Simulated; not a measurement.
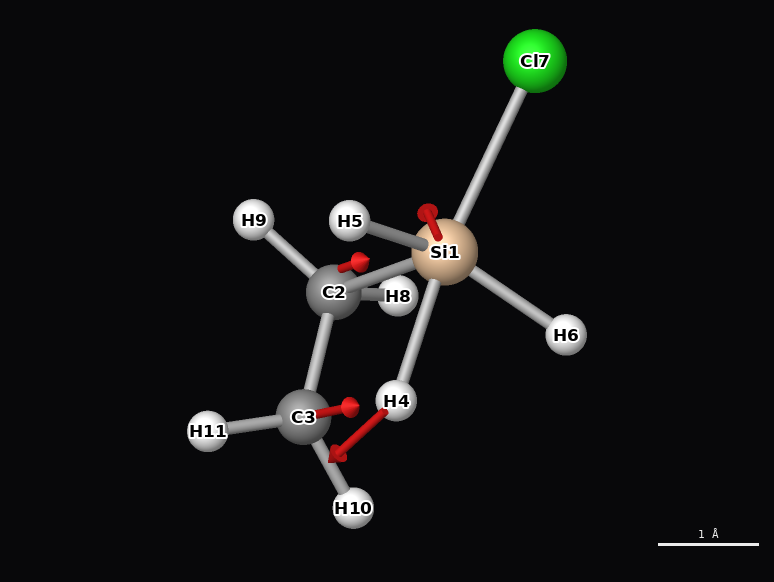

Arrows show the forces on the atoms, 0.4 Å of arrow for 1 eV/Å; forces under a tenth of the largest aren't drawn. Level of theory: PBE0-D4/def2-SVP.

Q: On which atom is the force largest, and how large is it?

A: On H4: 2.39 eV/Å.

Q: Which bond do the forces act along most?

A: Si1–C2, now 2.030 Å: the forces pull its atoms together, so a first step downhill shortens it.

List the force components in the frame of the picture (x right, y up, z towards the viewer), in eV/Å.

| atom | Fx | Fy | Fz |
| --- | --- | --- | --- |
| Si1 | −0.37 | 0.85 | −1.49 |
| C2 | 0.73 | 0.25 | 1.07 |
| C3 | 1.09 | 0.23 | 1.77 |
| H4 | −1.44 | −1.32 | −1.37 |
| H5 | 0.01 | 0.00 | 0.00 |
| H6 | −0.01 | 0.00 | 0.01 |
| Cl7 | 0.01 | 0.01 | 0.01 |
| H8 | −0.01 | −0.01 | 0.00 |
| H9 | −0.01 | −0.01 | 0.00 |
| H10 | 0.00 | 0.00 | 0.00 |
| H11 | 0.00 | 0.00 | 0.00 |

The PBE0-D4/def2-SVP run behind this (11 atoms in its input) took 48 s (wall time) on 4 threads of Arm Neoverse V2. The command was `dft run in.yaml --threads 4 --pin off --events-out ev --progress --plain --max-ram 9574MiB`. The host was shared, so the time is rough. The program was a development build.
